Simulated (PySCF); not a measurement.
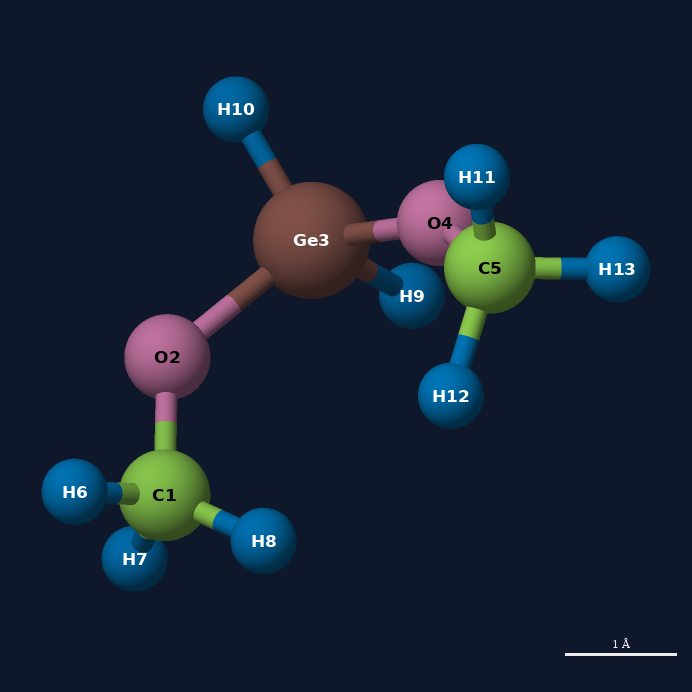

Geometry: a frame of a GFN2-xTB molecular-dynamics simulation, not a minimum.

What is the geometry at O4?

O4 has 2 neighbours (Ge3 at 1.68, C5 at 1.42 Å); the arrangement is bent.

How are the neighbours of atom 3 arranged?

Ge3 has 4 neighbours (O2 at 1.74, O4 at 1.68, H9 at 1.60, H10 at 1.40 Å); the arrangement is tetrahedral.

What is the geometry at O2?

O2 has 2 neighbours (C1 at 1.34, Ge3 at 1.74 Å); the arrangement is bent.

Describe the coordination of atom 1.

C1 has 4 neighbours (O2 at 1.34, H6 at 1.13, H7 at 1.16, H8 at 1.13 Å); the arrangement is tetrahedral.

What is the dihedral angle C1–O2–Ge3–O4?

50° in size, that is gauche.

Cost: the PBE0/pcSseg-1 NMR shielding run behind this (13 atoms in its input) took 35 s (wall time) on one thread (processor not recorded).
